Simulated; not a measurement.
The americium ion Am⁸⁴⁺; electrons: [Ne] 3s1. Theory: scalar-relativistic Kohn-Sham, PBE, spin-unpolarised, spherical densities, point nucleus (computed with the in-house radial solver).

Wanted: the number of electrons inside radius r (solid) and the radial density 4πr²ρ (dashed).

The count levels off at 11 electrons. Half of them lie within 0.0441 bohr, 90 % within 0.0995 bohr and 99 % within 0.188 bohr. The radial density has a minimum at 0.0182 bohr, where the count stands at 1.9; this parts the shells that the density resolves.

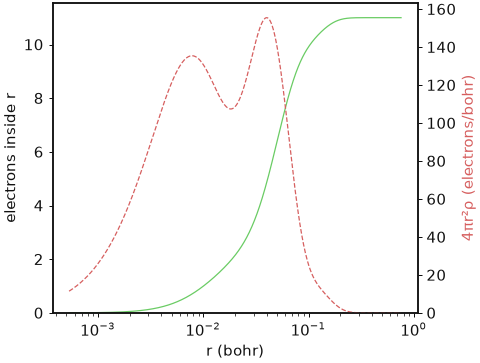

The run behind this took 0.1 s on one thread (processor not recorded).
